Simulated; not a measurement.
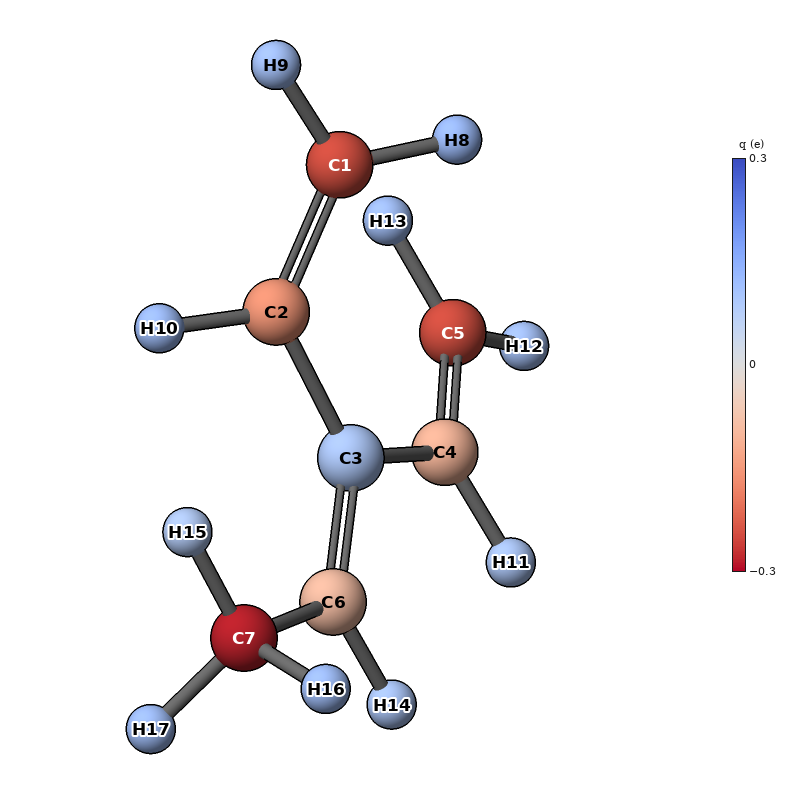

Atoms are coloured by their Mulliken charges. The computed structure is the end point of a PBE0-D4/def2-TZVP optimisation. No frequency run is at hand to confirm it as a minimum. Properties computed with RKS ωB97M-V/def2-TZVPP.

> Which atom carries the highest charge (most positive or least negative)?

H8 (0.12 e).

> And the lowest?

C7 (−0.28 e).

Give the Mulliken charges atom by atom.

```
atom  value (e)
  C1      −0.24
  C2      −0.15
  C3       0.09
  C4      −0.10
  C5      −0.24
  C6      −0.09
  C7      −0.28
  H8       0.12
  H9       0.10
 H10       0.11
 H11       0.09
 H12       0.10
 H13       0.11
 H14       0.09
 H15       0.08
 H16       0.11
 H17       0.11
```

Mulliken values depend strongly on the basis set and can even reverse the polarity of a bond.

The wB97M-V/def2-TZVPP single point behind this (17 atoms in its input) took 8 s of wall time on one NVIDIA H100 GPU, with 2 threads of AMD EPYC 7R13. The host and GPU were shared with other jobs. The program was a development build.
